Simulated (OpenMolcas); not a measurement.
**Single-point calculation of CH$_{2}$AlN (part 1 of 3)**

The run: single-point calculation of CH$_{2}$AlN. Method and program: CASPT2/ANO-R1, sfX2C (OpenMolcas 26.06).

A bond length was changed on purpose from its optimised value.

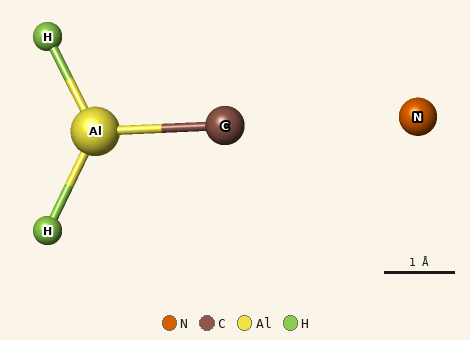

Fig. 1: The input geometry (ball-and-stick view, seen at a tilt). Sticks mark near contacts. Bond lengths as drawn: Al–C 1.94 Å and Al–H 1.57 Å.

## Input file
```
&GATEWAY
Coord
5
angstrom
N        2.384431      -2.317981       2.417780
C        0.714200      -0.698000       0.711800
Al      -0.407200       0.390000      -0.434600
H       -1.629700      -0.322900      -1.120200
H       -0.009700       1.903200      -0.592600
Basis = ANO-R1
Group = NoSym
&SEWARD
&RASSCF
FileOrb = $CurrDir/step2.RasOrb
Spin = 1
Nactel = 2 0 0
Inactive = 13
Ras2 = 3
OrbListing = Few
&CASPT2
IPEA = 0
Shift = 0.3
```

Launch command:
```bash
export MOLCAS_MEM=1860
pymolcas step13.inp > step13.log
```

## The program's output
```
--- Start Module: gateway ---

                                              &GATEWAY

                       available to each process: 1.9 GB of memory, 1 thread

++    Symmetry information:
      ---------------------

                    Character Table for C1

                             E
                    a        1  x, y, xy, Rz, z, xz, Ry, yz, Rx, I
--

++    Basis set information:
      ----------------------

      Basis set label: N.ANO-R...3S2P1D.

      Electronic valence basis set:
      ------------------
      Associated Effective Charge   7.000000 au
      Associated Actual Charge      7.000000 au
      Nuclear Model: Finite nucleus - Gaussian distribution
        Gaussian exponent, Xi/bohr**(-2):  6.28656E+08

      Shell  nPrim  nBasis  Cartesian Spherical Contaminant
         s      13       3        X
         p       8       2        X
         d       4       1                 X

      Basis set label: C.ANO-R...3S2P1D.

      Electronic valence basis set:
      ------------------
      Associated Effective Charge   6.000000 au
      Associated Actual Charge      6.000000 au
      Nuclear Model: Finite nucleus - Gaussian distribution
        Gaussian exponent, Xi/bohr**(-2):  6.80775E+08

      Shell  nPrim  nBasis  Cartesian Spherical Contaminant
         s      12       3        X
         p       7       2        X
         d       3       1                 X

      Basis set label: AL.ANO-R...4S3P1D.

      Electronic valence basis set:
      ------------------
      Associated Effective Charge  13.000000 au
      Associated Actual Charge     13.000000 au
      Nuclear Model: Finite nucleus - Gaussian distribution
        Gaussian exponent, Xi/bohr**(-2):  4.43360E+08

      Shell  nPrim  nBasis  Cartesian Spherical Contaminant
         s      16       4        X
         p      11       3        X
         d       7       1                 X

      Basis set label: H.ANO-R...2S1P.

      Electronic valence basis set:
      ------------------
      Associated Effective Charge   1.000000 au
      Associated Actual Charge      1.000000 au
      Nuclear Model: Finite nucleus - Gaussian distribution
        Gaussian exponent, Xi/bohr**(-2):  2.12482E+09

      Shell  nPrim  nBasis  Cartesian Spherical Contaminant
         s       7       2        X
         p       4       1        X
--

++    Molecular structure info:
      -------------------------

                    ************************************************
                    **** Cartesian Coordinates / bohr, angstrom ****
                    ************************************************

     Center  Label                x              y              z                     x              y              z
        1      N1               4.505922      -4.380349       4.568942              2.384431      -2.317981       2.417780
        2      C2               1.349642      -1.319029       1.345107              0.714200      -0.698000       0.711800
        3      AL3             -0.769496       0.736993      -0.821275             -0.407200       0.390000      -0.434600
        4      H4              -3.079687      -0.610193      -2.116871             -1.629700      -0.322900      -1.120200
        5      H5              -0.018330       3.596527      -1.119852             -0.009700       1.903200      -0.592600

                    ***************************************
                    *    InterNuclear Distances / bohr    *
                    ***************************************

               1 N1            2 C2            3 AL3           4 H4            5 H5
    1 N1       0.000000
    2 C2       5.452237        0.000000
    3 AL3      9.114366        3.662129        0.000000
    4 H4      10.791461        5.666277        2.971609        0.000000
    5 H5      10.791746        5.666574        2.971587        5.297399        0.000000

                    *******************************************
                    *    InterNuclear Distances / angstrom    *
                    *******************************************

               1 N1            2 C2            3 AL3           4 H4            5 H5
    1 N1       0.000000
    2 C2       2.885200        0.000000
    3 AL3      4.823115        1.937915        0.000000
    4 H4       5.710595        2.998465        1.572508        0.000000
    5 H5       5.710746        2.998622        1.572496        2.803263        0.000000

                    **************************************
                    *    Valence Bond Angles / degree    *
                    **************************************
                          Atom centers                 Phi
                      4 H4       3 AL3      5 H5       126.08
--

            Nuclear Potential Energy             51.33989992 au

--- Stop Module: gateway /rc=_RC_ALL_IS_WELL_ ---

--- Start Module: seward ---

                                              &SEWARD

                       available to each process: 1.9 GB of memory, 1 thread

               SEWARD will generate:
                  Multipole Moment integrals up to order  2
                  Kinetic Energy integrals
                  Nuclear Attraction integrals (finite nuclei - Gaussian type)
                  One-Electron Hamiltonian integrals
                  Velocity integrals
                  Relativistic X2C integrals
                  Orbital angular momentum around (  1.0074  -0.9868   0.9945 )
                  Velocity quadrupole around (  1.0074  -0.9868   0.9945 )
                  Atomic mean-field integrals
                  Two-Electron Repulsion integrals

                   Integrals are discarded if absolute value <: 1.00E-14
                   Integral cutoff threshold is set to       <: 1.00E-16

            Nuclear Potential Energy             51.33989992 au

      Basis set specifications :
      Symmetry species         a
      Basis functions           56

--- Stop Module: seward /rc=_RC_ALL_IS_WELL_ ---
--- Module seward spent 4 seconds ---

--- Start Module: rasscf ---

                                              &RASSCF

                       available to each process: 1.9 GB of memory, 1 thread

      Header of the ONEINT file:
      --------------------------

      OrdInt status: non-squared

      Cartesian coordinates in angstrom:
      -----------------------------------------------------
      No.  Label        X            Y            Z
      -----------------------------------------------------
       1   N1         2.38443100  -2.31798100   2.41778000
       2   C2         0.71420000  -0.69800000   0.71180000
       3   AL3       -0.40720000   0.39000000  -0.43460000
       4   H4        -1.62970000  -0.32290000  -1.12020000
       5   H5        -0.00970000   1.90320000  -0.59260000
      -----------------------------------------------------
      Nuclear repulsion energy =   51.33989992

++    Wave function specifications:
      -----------------------------

      Number of closed shell electrons          26
      Number of electrons in active shells       2
      Max number of holes in RAS1 space          0
      Max nr of electrons in RAS3 space          0
      Number of inactive orbitals               13
      Number of active orbitals                  3
      Number of secondary orbitals              40
      Spin quantum number                      0.0
      State symmetry                             1
--

++    Orbital specifications:
      -----------------------

      Symmetry species                           1
                                                 a
      Frozen orbitals                            0
      Inactive orbitals                         13
      Active orbitals                            3
      RAS1 orbitals                              0
      RAS2 orbitals                              3
      RAS3 orbitals                              0
      Secondary orbitals                        40
      Deleted orbitals                           0
      Number of basis functions                 56
--

++    CI expansion specifications:
      ----------------------------

      Number of CSFs                             6
      Number of spin combinations                6
      Number of determinants                     9
      Number of root(s) required                 1
      Root chosen for geometry opt.              1
      CI root used                               1

      highest root included in the CI            1
      max. size of the explicit Hamiltonian      6
--

++    Optimization specifications:
      ----------------------------

      RASSCF algorithm: Conventional
      Maximum number of macro iterations       200
      Maximum number of SX iterations          100
      Threshold for RASSCF energy            1.000E-08
      Threshold for max MO rotation          1.000E-01
      Threshold for max BLB element          1.000E-04
      Level shift parameter                  5.000E-01
      Make Quasi-Newton update
--

      The MO-coefficients are taken from the file:
      step2.RasOrb
      Title: RASSCF average (pseudo-natural) orbitals

      Total molecular charge    0.00

      ************************************************************************************************************************
      *                                            Wave function control section                                             *
      ************************************************************************************************************************

                                         RASSCF iterations: Energy and convergence statistics
                                         ----------------------------------------------------

          iter iter root      energy       change     param      element    value   shift minimum  type update hh:mm:ss
 Nr of preliminary CI iterations:   1
        1   1   94    1  -334.79695519    0.00E+00  -1.23E-01*   8  26 1  3.13E-01*  0.42   0.00    SX    NO    0:00:00
        2   1   15    1  -335.12450150   -3.28E-01*  7.31E-02    8  29 1 -2.06E-01*  0.37   0.00    SX    NO    0:00:00
        3   1   19    1  -335.20779535   -8.33E-02*  6.78E-02   12  19 1 -8.77E-02*  0.37   0.00    SX    NO    0:00:00
        4   1   35    1  -335.23857132   -3.08E-02* -6.76E-02    8  29 1 -7.95E-02*  0.34   0.00    SX    NO    0:00:00
        5   1   44    1  -335.24674734   -8.18E-03*  2.89E-02   12  19 1 -7.01E-02*  0.35   0.62    QN   YES    0:00:00
        6   1   15    1  -335.25763709   -1.09E-02* -3.86E-02   12  19 1 -3.26E-02*  0.33   1.72    QN   YES    0:00:00
        7   1   15    1  -335.26479836   -7.16E-03* -1.14E-01*  11  29 1 -2.62E-02*  0.33   2.21    QN   YES    0:00:00
        8   1   30    1  -335.28393734   -1.91E-02* -2.17E-01*  11  26 1 -6.80E-02*  0.34   2.00    QN   YES    0:00:00
        9   1   16    1  -335.30226116   -1.83E-02* -2.54E-02   11  26 1 -1.06E-01*  0.34   0.84    QN   YES    0:00:00
       10   1   30    1  -335.31375590   -1.15E-02* -8.95E-02   11  26 1 -9.35E-02*  0.35   2.50    QN   YES    0:00:00
       11   1   24    1  -335.33429831   -2.05E-02* -3.04E-02   10  29 1  6.10E-02*  0.35   1.69    SX   YES    0:00:00
       12   1   15    1  -335.35086355   -1.66E-02* -2.65E-02   10  29 1  3.70E-02*  0.33   2.00    LS   YES    0:00:00
       13   1   16    1  -335.35642774   -5.56E-03* -4.95E-02   14  30 1  2.12E-02*  0.31   1.20    QN   YES    0:00:00
       14   1   17    1  -335.36042012   -3.99E-03* -3.45E-02    8  29 1 -1.21E-02*  0.31   1.54    QN   YES    0:00:00
       15   1   16    1  -335.36148025   -1.06E-03*  1.46E-02    8  29 1 -4.82E-03*  0.30   0.96    QN   YES    0:00:00
       16   1   16    1  -335.36159987   -1.20E-04*  2.81E-03   13  23 1  1.47E-03*  0.30   0.86    QN   YES    0:00:00
       17   1   15    1  -335.36161896   -1.91E-05*  1.14E-03   13  23 1  7.34E-04*  0.30   1.41    LS   YES    0:00:00
       18   1   15    1  -335.36162069   -1.73E-06*  1.70E-03   11  21 1  5.41E-04*  0.30   1.00    QN   YES    0:00:00
       19   1   14    1  -335.36162260   -1.91E-06*  7.77E-04   11  21 1  2.08E-04*  0.30   1.46    LS   YES    0:00:00
       20   1   14    1  -335.36162281   -2.08E-07*  3.56E-04   16  18 1 -1.23E-04*  0.30   1.00    QN   YES    0:00:00
       21   1   14    1  -335.36162299   -1.80E-07*  7.14E-04   14  29 1  5.68E-05   0.30   1.70    QN   YES    0:00:00
       22   1   14    1  -335.36162316   -1.71E-07*  2.07E-03   14  29 1  6.71E-05   0.30   1.90    QN   YES    0:00:00
       23   1   15    1  -335.36162351   -3.53E-07*  1.50E-02    8  21 1 -1.75E-04*  0.30   2.50    QN   YES    0:00:00
       24   1   16    1  -335.36162652   -3.01E-06*  2.03E-01*   8  21 1 -8.52E-04*  0.30   2.48    QN   YES    0:00:00
       25   1   18    1  -335.36159054    3.60E-05* -1.57E-02    8  21 1 -1.07E-02*  0.31   0.49    SX   YES    0:00:00
       26   1   18    1  -335.36228166   -6.91E-04*  2.28E-01*   8  21 1 -7.10E-03*  0.31   2.50    QN   YES    0:00:00
       27   1   19    1  -335.36511370   -2.83E-03*  1.57E-01*  14  18 1 -8.83E-03*  0.31   2.50    LS   YES    0:00:00
       28   1   20    1  -335.36774834   -2.63E-03*  1.30E-01*  14  18 1 -1.57E-02*  0.31   2.50    LS   YES    0:00:00
       29   1   30    1  -335.37009685   -2.35E-03*  2.80E-01*  14  18 1 -2.45E-02*  0.32   2.50    QN   YES    0:00:00
       30   1   17    1  -335.37392104   -3.82E-03*  7.29E-02   14  18 1 -6.02E-02*  0.31   1.20    QN   YES    0:00:00
       31   1   20    1  -335.37490767   -9.87E-04* -8.43E-02   14  18 1 -6.95E-02*  0.31   1.48    SX   YES    0:00:00
       32   1   20    1  -335.38181877   -6.91E-03*  1.30E-01*  14  18 1 -2.75E-02*  0.32   1.93    QN   YES    0:00:00
       33   1   20    1  -335.39037723   -8.56E-03* -1.69E-01*  16  18 1  1.57E-02*  0.32   2.50    QN   YES    0:00:00
       34   1   16    1  -335.39752205   -7.14E-03* -1.19E-01*  16  18 1  2.63E-02*  0.32   1.89    QN   YES    0:00:00
       35   1   22    1  -335.40201761   -4.50E-03* -9.30E-02   16  18 1  2.60E-02*  0.33   1.89    QN   YES    0:00:00
       36   1   22    1  -335.40528135   -3.26E-03* -1.01E-01*  16  18 1  2.30E-02*  0.32   2.31    QN   YES    0:00:00
       37   1   23    1  -335.40868829   -3.41E-03* -1.06E-01*  14  18 1  2.83E-02*  0.32   2.22    QN   YES    0:00:00
       38   1   22    1  -335.41227470   -3.59E-03* -8.94E-02   14  18 1  2.94E-02*  0.31   1.86    QN   YES    0:00:00
       39   1   23    1  -335.41595738   -3.68E-03*  7.32E-02   14  18 1  2.40E-02*  0.30   1.80    QN   YES    0:00:00
       40   1   18    1  -335.42042399   -4.47E-03* -8.75E-02   13  15 1 -1.57E-02*  0.30   2.09    QN   YES    0:00:00
       41   1   16    1  -335.42600485   -5.58E-03* -9.68E-02   16  18 1 -2.12E-02*  0.30   2.22    QN   YES    0:00:00
       42   1   16    1  -335.43188652   -5.88E-03*  9.28E-02   16  18 1 -2.79E-02*  0.30   2.03    QN   YES    0:00:00
       43   1   22    1  -335.43734943   -5.46E-03*  7.77E-02   16  18 1 -3.25E-02*  0.31   1.73    QN   YES    0:00:00
       44   1   23    1  -335.44197201   -4.62E-03*  1.04E-01*  14  18 1 -4.30E-02*  0.31   1.57    QN   YES    0:00:00
       45   1   23    1  -335.44340959   -1.44E-03* -5.53E-02   16  18 1 -5.64E-02*  0.31   0.67    QN   YES    0:00:00
       46   1   16    1  -335.44838670   -4.98E-03* -1.17E-02   13  15 1  3.10E-02*  0.32   0.95    QN   YES    0:00:00
       47   1   17    1  -335.45107696   -2.69E-03*  4.29E-02   13  15 1  1.19E-02*  0.31   1.63    QN   YES    0:00:00
       48   1   20    1  -335.45313750   -2.06E-03*  4.82E-02   12  15 1  7.92E-03*  0.31   1.31    QN   YES    0:00:00
       49   1   16    1  -335.45392860   -7.91E-04*  3.54E-02   14  18 1  2.20E-02*  0.31   1.04    QN   YES    0:00:00
       50   1   16    1  -335.45440550   -4.77E-04*  3.08E-02   14  18 1  2.01E-02*  0.31   1.55    QN   YES    0:00:00
       51   1   17    1  -335.45479309   -3.88E-04*  3.95E-02   14  18 1  1.74E-02*  0.31   1.32    QN   YES    0:00:00
       52   1   18    1  -335.45511581   -3.23E-04*  4.61E-02   14  18 1  1.81E-02*  0.30   1.61    QN   YES    0:00:00
       53   1   18    1  -335.45549238   -3.77E-04* -5.03E-02   14  18 1  1.58E-02*  0.30   1.92    QN   YES    0:00:00
       54   1   18    1  -335.45590749   -4.15E-04*  6.81E-02   14  18 1  1.25E-02*  0.30   2.00    QN   YES    0:00:00
       55   1   18    1  -335.45650663   -5.99E-04*  9.77E-02   14  18 1  9.77E-03*  0.30   2.31    QN   YES    0:00:00
       56   1   18    1  -335.45735819   -8.52E-04*  1.61E-01*  12  29 1  1.01E-02*  0.30   1.63    QN   YES    0:00:00
       57   1   19    1  -335.45818620   -8.28E-04*  1.26E-01*  16  18 1 -1.44E-02*  0.30   0.90    QN   YES    0:00:00
       58   1   22    1  -335.45930682   -1.12E-03* -1.20E-01*  12  18 1 -1.64E-02*  0.30   1.26    QN   YES    0:00:00
       59   1   22    1  -335.46069210   -1.39E-03* -1.55E-01*  12  18 1 -1.41E-02*  0.30   2.50    QN   YES    0:00:00
       60   1   19    1  -335.46277700   -2.08E-03* -1.45E-01*  16  18 1 -1.29E-02*  0.30   2.24    QN   YES    0:00:00
       61   1   18    1  -335.46527929   -2.50E-03*  1.12E-01*  16  18 1 -1.17E-02*  0.30   2.22    QN   YES    0:00:00
       62   1   17    1  -335.46692309   -1.64E-03* -7.64E-02   14  18 1 -9.31E-03*  0.30   1.80    QN   YES    0:00:00
       63   1   17    1  -335.46825901   -1.34E-03* -6.54E-02   14  18 1 -7.57E-03*  0.30   1.31    QN   YES    0:00:00
       64   1   17    1  -335.46894416   -6.85E-04* -4.28E-02   13  30 1  6.25E-03*  0.30   2.09    QN   YES    0:00:00
       65   1   17    1  -335.46982576   -8.82E-04* -6.89E-02   13  42 1 -5.65E-03*  0.30   1.95    QN   YES    0:00:00
       66   1   17    1  -335.47043976   -6.14E-04* -4.61E-02   16  18 1  4.15E-03*  0.30   1.52    QN   YES    0:00:00
```

The OpenMolcas run behind this (5 atoms in its input) took 19 s of wall time on one thread of Intel Xeon Platinum 8259CL (Skylake/Cascade Lake). The host was shared with other jobs, which can slow a run.
